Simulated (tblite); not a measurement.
## C5H10 (charge +1): geometry relaxation (part 1 of 2)

- system: C5H10, charge +1, multiplicity 2
- method: GFN2-xTB geometry optimisation, gas phase (tblite 0.8.0)

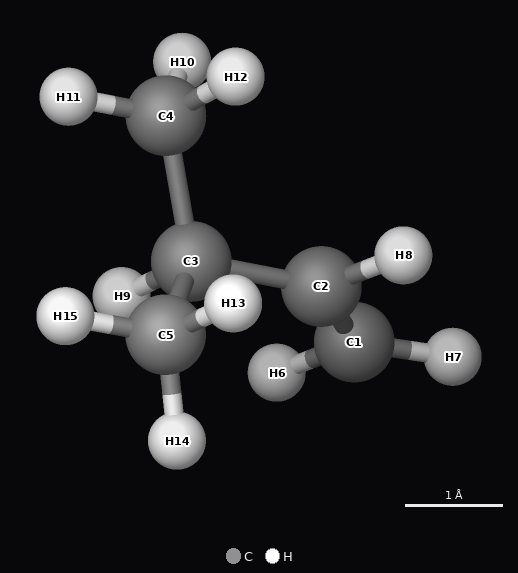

*The input geometry (ball-and-stick view, seen at a tilt; atoms are numbered from 1 in the order of the input).*

Bond lengths as drawn: C–C 1.35 to 1.54 Å and C–H 1.07 to 1.13 Å.

Key numbers:

```csv
quantity,value
outcome,converged
total energy,−415.3683 eV
hardware,"1 CPU thread, shared host"
peak memory,0.29 GiB
```

Input file:
```
{"job": {"kind": "relax", "xc": "GFN2-xTB", "basis": "xTB"}, "charge": 1, "multiplicity": 2}
C      2.277000    -0.129400    -0.230300
C      1.052700    -0.225600     0.327800
C     -0.231300     0.123500    -0.277600
C     -0.936900     1.262300     0.486100
C     -1.155900    -1.100100    -0.384800
H      2.357200     0.258700    -1.254000
H      3.178100    -0.404100     0.285800
H      1.011300    -0.615200     1.381900
H     -0.030300     0.497200    -1.300400
H     -0.310600     2.143100     0.566000
H     -1.898900     1.525400     0.034400
H     -1.156900     0.918600     1.539200
H     -1.386200    -1.512700     0.616000
H     -0.669900    -1.890000    -1.003000
H     -2.120300    -0.820100    -0.869000
```

The first line tells a small driver script what to run in tblite; the rest is the geometry in Å.

Launch command:
```bash
OMP_NUM_THREADS=1 python <driver script> task.json out
```

Output:
```
step      E/eV     max force
  0    -415.05765    1.614
  1    -415.13690    0.404
  2    -415.14782    0.244
  3    -415.15572    0.235
  4    -415.16354    0.274
  5    -415.17316    0.422
  6    -415.18063    0.327
  7    -415.19040    0.249
  8    -415.19316    0.157
  9    -415.19605    0.128
 10    -415.19796    0.183
 11    -415.20073    0.210
 12    -415.20295    0.124
 13    -415.20485    0.107
 14    -415.20691    0.117
 15    -415.20957    0.195
 16    -415.21206    0.173
 17    -415.21380    0.081
 18    -415.21507    0.088
 19    -415.21676    0.133
 20    -415.21969    0.227
 21    -415.22404    0.286
 22    -415.22937    0.264
 23    -415.23700    0.259
 24    -415.24688    0.311
 25    -415.25902    0.371
 26    -415.26989    0.365
 27    -415.27370    0.416
 28    -415.27812    0.146
 29    -415.28005    0.110
 30    -415.28204    0.084
 31    -415.28366    0.096
 32    -415.28488    0.088
 33    -415.28597    0.073
 34    -415.28724    0.081
 35    -415.28870    0.091
 36    -415.29017    0.100
 37    -415.29166    0.104
 38    -415.29354    0.124
 39    -415.29615    0.151
 40    -415.29923    0.152
 41    -415.30198    0.114
 42    -415.30361    0.089
 43    -415.30463    0.079
 44    -415.30565    0.070
 45    -415.30684    0.121
 46    -415.30818    0.157
 47    -415.30974    0.161
 48    -415.31152    0.130
 49    -415.31367    0.171
 50    -415.31642    0.164
 51    -415.32057    0.269
 52    -415.32625    0.287
 53    -415.33347    0.226
 54    -415.33985    0.230
 55    -415.34469    0.214
 56    -415.34789    0.199
 57    -415.35177    0.175
 58    -415.35441    0.119
 59    -415.35550    0.077
 60    -415.35598    0.056
 61    -415.35640    0.045
 62    -415.35679    0.045
 63    -415.35706    0.047
 64    -415.35726    0.037
 65    -415.35747    0.039
 66    -415.35776    0.038
 67    -415.35811    0.045
 68    -415.35852    0.055
 69    -415.35900    0.065
 70    -415.35961    0.068
 71    -415.36043    0.068
 72    -415.36153    0.092
 73    -415.36288    0.086
 74    -415.36427    0.079
 75    -415.36526    0.047
 76    -415.36564    0.031
 77    -415.36577    0.029
 78    -415.36586    0.021
 79    -415.36600    0.026
 80    -415.36612    0.026
 81    -415.36623    0.025
 82    -415.36629    0.023
 83    -415.36637    0.019
 84    -415.36646    0.020
 85    -415.36657    0.023
 86    -415.36667    0.031
 87    -415.36677    0.036
 88    -415.36690    0.038
 89    -415.36709    0.035
 90    -415.36730    0.040
 91    -415.36746    0.031
 92    -415.36755    0.023
 93    -415.36759    0.012
 94    -415.36762    0.013
 95    -415.36764    0.011
 96    -415.36765    0.011
 97    -415.36767    0.011
 98    -415.36771    0.016
 99    -415.36777    0.029
100    -415.36786    0.034
101    -415.36795    0.024
102    -415.36801    0.020
103    -415.36805    0.018
104    -415.36810    0.019
105    -415.36815    0.019
106    -415.36819    0.014
107    -415.36822    0.012
108    -415.36824    0.012
109    -415.36825    0.008
```

Trajectory as extended XYZ (Å, eV, eV/Å), 15 of the 110 frames kept, from step=0 to step=109:
```
15
Properties=species:S:1:pos:R:3:forces:R:3 step=0 energy=-415.05765
C     2.2770   -0.1294   -0.2303   -0.3210   0.3820  -0.7720
C     1.0527   -0.2256    0.3278    0.4850  -0.5660   1.4320
C    -0.2313    0.1235   -0.2776   -0.3870   0.2660  -0.3370
C    -0.9369    1.2623    0.4861   -0.4810  -0.5990   0.9790
C    -1.1559   -1.1001   -0.3848   -0.3620  -0.2370  -0.3000
H     2.3572    0.2587   -1.2540    0.2400  -0.2450   0.4490
H     3.1781   -0.4041    0.2858    0.0920  -0.0020   0.0150
H     1.0113   -0.6152    1.3819   -0.1230   0.2950  -0.9350
H    -0.0303    0.4972   -1.3004   -0.1110  -0.0210   0.0580
H    -0.3106    2.1431    0.5660    0.1430   0.0320  -0.1220
H    -1.8989    1.5254    0.0344    0.2560  -0.1370   0.0190
H    -1.1569    0.9186    1.5392    0.1180   0.3520  -0.9080
H    -1.3862   -1.5127    0.6160    0.0600   0.0950  -0.5340
H    -0.6699   -1.8900   -1.0030   -0.2700   0.5120   0.5300
H    -2.1203   -0.8201   -0.8690    0.6620  -0.1280   0.4260
15
Properties=species:S:1:pos:R:3:forces:R:3 step=8 energy=-415.19316
C     2.2682   -0.1227   -0.2440    0.0010  -0.0330   0.0760
C     1.0496   -0.2345    0.3518    0.0600   0.0240  -0.1050
C    -0.2001    0.1460   -0.3094   -0.0340  -0.0640   0.0410
C    -0.9610    1.2163    0.5171   -0.0190   0.0090  -0.0260
C    -1.1678   -1.0752   -0.3630   -0.0600  -0.0770  -0.0190
H     2.3880    0.2462   -1.2523   -0.0680  -0.0150  -0.0130
H     3.1740   -0.3935    0.2722    0.0620  -0.0110   0.0660
H     0.9780   -0.6142    1.3675   -0.0030   0.0200  -0.0940
H    -0.0335    0.5110   -1.3264    0.0320   0.0210   0.0570
H    -0.3007    2.0890    0.5408   -0.0540  -0.0190   0.0300
H    -1.8886    1.4835    0.0196   -0.0300  -0.0560   0.0100
H    -1.1735    0.9239    1.5456    0.0400  -0.0840  -0.1260
H    -1.3910   -1.5151    0.6085    0.0460   0.1480   0.0020
H    -0.6623   -1.8387   -0.9636   -0.0340   0.0810   0.0360
H    -2.1003   -0.7903   -0.8460    0.0610   0.0560   0.0660
15
Properties=species:S:1:pos:R:3:forces:R:3 step=16 energy=-415.21206
C     2.2836   -0.1308   -0.2402    0.0080  -0.0380   0.0070
C     1.0623   -0.2417    0.3377   -0.0660   0.0070  -0.0170
C    -0.1816    0.1593   -0.3232   -0.0070  -0.0190  -0.0300
C    -0.9720    1.1937    0.5006   -0.0390   0.0380   0.0550
C    -1.1624   -1.0458   -0.3530   -0.0950  -0.1440   0.0020
H     2.3900    0.2174   -1.2561    0.0520  -0.0450  -0.0550
H     3.1866   -0.3789    0.2935    0.0490   0.0520   0.0290
H     0.9690   -0.6282    1.3473    0.0250  -0.0380  -0.0420
H    -0.0161    0.5303   -1.3361    0.0630   0.0390   0.0060
H    -0.3398    2.0843    0.5450   -0.0610   0.0570   0.0290
H    -1.9106    1.4411    0.0148   -0.0020   0.0430  -0.0040
H    -1.1702    0.8500    1.5132    0.0080   0.0270   0.0050
H    -1.3748   -1.4465    0.6362    0.0300  -0.0120  -0.0070
H    -0.6843   -1.8269   -0.9488   -0.0170   0.0120   0.0270
H    -2.1008   -0.7457   -0.8130    0.0520   0.0220  -0.0050
15
Properties=species:S:1:pos:R:3:forces:R:3 step=23 energy=-415.23700
C     2.2803   -0.1573   -0.2525    0.0200   0.0340  -0.0540
C     1.0640   -0.2730    0.3033    0.1260  -0.0420   0.0430
C    -0.2058    0.1845   -0.3160   -0.0340  -0.0320   0.0910
C    -0.9832    1.2090    0.5015   -0.0060   0.1560   0.0760
C    -1.1492   -1.0606   -0.3491    0.1470  -0.0100  -0.0410
H     2.4499    0.1163   -1.2830   -0.0740  -0.0990  -0.1290
H     3.1901   -0.2889    0.3210   -0.0830   0.0610   0.0960
H     0.9818   -0.6911    1.2981   -0.1170  -0.1220   0.0650
H     0.0251    0.5671   -1.3152   -0.2160   0.0500   0.0260
H    -0.4268    2.1421    0.5738    0.2260   0.0840  -0.0950
H    -1.9237    1.4810    0.0262   -0.0460  -0.0750   0.0070
H    -1.1732    0.8541    1.5114   -0.0850  -0.0790  -0.0420
H    -1.3614   -1.4587    0.6438   -0.0630   0.0980  -0.0800
H    -0.7068   -1.8616   -0.9355    0.1420   0.0330  -0.0540
H    -2.0820   -0.7314   -0.8099    0.0620  -0.0560   0.0910
15
Properties=species:S:1:pos:R:3:forces:R:3 step=31 energy=-415.28366
C     2.2632   -0.1610   -0.2648   -0.0300   0.0120   0.0100
C     1.0614   -0.2816    0.2984    0.0430  -0.0330   0.0250
C    -0.2472    0.1813   -0.2771   -0.0070   0.0170  -0.0030
C    -0.9684    1.2533    0.5218   -0.0220  -0.0020   0.0100
C    -1.1137   -1.0867   -0.3539   -0.0200  -0.0080   0.0020
H     2.4417    0.0533   -1.3104   -0.0570  -0.0190   0.0040
H     3.1635   -0.2341    0.3361   -0.0190  -0.0080  -0.0030
H     0.9623   -0.7390    1.2778   -0.0190  -0.0030   0.0230
H    -0.0348    0.5870   -1.2718   -0.0270   0.0170  -0.0510
H    -0.3728    2.1643    0.5528    0.0370  -0.0030   0.0260
H    -1.9099    1.5226    0.0440   -0.0170   0.0350  -0.0130
H    -1.2018    0.9150    1.5286    0.0290  -0.0240   0.0080
H    -1.3809   -1.5072    0.6164    0.0630   0.0640  -0.0350
H    -0.6338   -1.8577   -0.9520    0.0190   0.0170   0.0310
H    -2.0496   -0.7779   -0.8276    0.0260  -0.0630  -0.0330
15
Properties=species:S:1:pos:R:3:forces:R:3 step=39 energy=-415.29615
C     2.2261   -0.1766   -0.2673   -0.0780  -0.0520  -0.0200
C     1.0286   -0.3004    0.3089    0.0700   0.0980   0.0470
C    -0.2611    0.2095   -0.2919   -0.0110  -0.0600   0.0360
C    -0.9661    1.2628    0.5327    0.0690   0.0150   0.0160
C    -1.0843   -1.0961   -0.3651   -0.0030  -0.0680   0.0110
H     2.3755    0.0306   -1.3203    0.0030  -0.0120   0.0580
H     3.1368   -0.2244    0.3277   -0.1240  -0.0220  -0.0830
H     0.9231   -0.7377    1.2969   -0.0340   0.0690  -0.0260
H    -0.0533    0.6009   -1.2902    0.0070   0.0330  -0.0310
H    -0.3415    2.1542    0.5864    0.0210   0.0790   0.0040
H    -1.8941    1.5862    0.0566    0.0390  -0.0730   0.0310
H    -1.1832    0.9226    1.5418   -0.0590  -0.0640  -0.0270
H    -1.3394   -1.4846    0.6186   -0.0180   0.0330  -0.0080
H    -0.5713   -1.8666   -0.9326    0.0430  -0.0310  -0.0180
H    -2.0164   -0.8488   -0.8841    0.0750   0.0540   0.0110
15
Properties=species:S:1:pos:R:3:forces:R:3 step=47 energy=-415.30974
C     2.1812   -0.1989   -0.2822    0.0610  -0.0710  -0.0280
C     1.0017   -0.2903    0.3257    0.0320   0.0410   0.0350
C    -0.2734    0.2285   -0.2979    0.1540   0.0430   0.0200
C    -0.9537    1.2707    0.5455   -0.0520  -0.0330   0.0160
C    -1.0489   -1.1047   -0.3710   -0.0150  -0.0390   0.0000
H     2.3173    0.0094   -1.3352   -0.0230  -0.0530   0.0120
H     3.0984   -0.2572    0.2958   -0.0130   0.0020  -0.0230
H     0.8861   -0.6745    1.3321    0.0270   0.0310  -0.0180
H    -0.0638    0.6147   -1.2986   -0.0250   0.0040   0.0070
H    -0.3251    2.1598    0.6274   -0.0260  -0.0040   0.0100
H    -1.8734    1.6043    0.0665   -0.0580   0.0260   0.0150
H    -1.1797    0.8983    1.5412   -0.0340   0.0280   0.0190
H    -1.3204   -1.4734    0.6156   -0.0570   0.0480  -0.0210
H    -0.5135   -1.8838   -0.9068    0.0520   0.0010  -0.0440
H    -1.9537   -0.8714   -0.9400   -0.0240  -0.0230   0.0000
15
Properties=species:S:1:pos:R:3:forces:R:3 step=54 energy=-415.33985
C     2.1595   -0.3120   -0.3259   -0.0580   0.1250   0.0650
C     1.0206   -0.2079    0.3629   -0.1580  -0.0860  -0.1440
C    -0.2555    0.2878   -0.2692   -0.0520   0.0060   0.0420
C    -1.0111    1.2669    0.5855    0.0060   0.0760   0.0120
C    -0.9752   -1.0896   -0.3966   -0.0030   0.1030  -0.0430
H     2.2192   -0.2319   -1.4034    0.0220  -0.0830   0.0380
H     3.1035   -0.3616    0.2028    0.0490  -0.0420  -0.0540
H     0.9406   -0.4694    1.4131    0.0160   0.0700  -0.0710
H    -0.0995    0.6949   -1.2714    0.1870  -0.0020   0.0640
H    -0.4267    2.1784    0.7384    0.0360  -0.0270  -0.0170
H    -1.9216    1.6061    0.0870    0.0090  -0.1200   0.0470
H    -1.2425    0.8505    1.5620   -0.0820   0.0120   0.0250
H    -1.3584   -1.4328    0.5600    0.0570   0.0020   0.0280
H    -0.3674   -1.8695   -0.8521    0.0020   0.0520   0.0110
H    -1.8064   -0.8783   -1.0750   -0.0310  -0.0840  -0.0040
```

Time and hardware: the GFN2-xTB geometry optimisation behind this (15 atoms in its input) took 0.5 s (wall time) on one thread of Arm Neoverse V1. The machine was shared with other jobs, which can slow a run.
